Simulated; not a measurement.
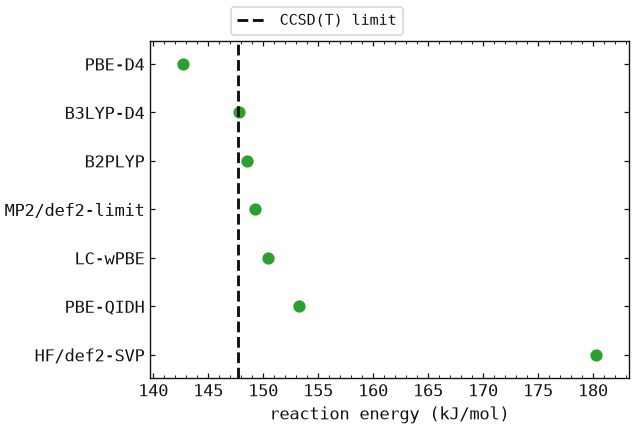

Electronic reaction energy of YN₂H₄Cl ([NH2][Y]([NH2])[Cl]) + NH₃ (N) → YN₃H₆ ([NH2][Y]([NH2])[NH2]) + HCl (Cl) (SMILES in brackets) at several levels (functionals in def2-TZVPP unless a basis is named), isolated molecules at PBE0-D4 triple-zeta geometries, minima by their frequencies, no zero-point or thermal terms. The line is frozen-core CCSD(T) at the basis limit (MP2 extrapolated from triple and quadruple zeta, plus CCSD(T) less MP2 in a smaller set). B2PLYP and PBE-QIDH hold a correlation term that converges slowly with the basis, so part of the distance to the limit is basis error. No dispersion term is added to B2PLYP, LC-wPBE and PBE-QIDH. The distance of HF/def2-SVP to the limit includes basis error. Core potentials past Kr.

Q: What range do the values span, the line included?

A: From 142.7 kJ/mol (PBE-D4) to 180.3 kJ/mol (HF/def2-SVP).

Q: Which level comes closest to the line (CCSD(T) limit), and which misses most?

A: Closest B3LYP-D4 (147.8 kJ/mol), against 147.7 kJ/mol; farthest HF/def2-SVP (180.3 kJ/mol).

Note: outer-core shells are correlated without core-valence functions, which makes the correlated values less sure.
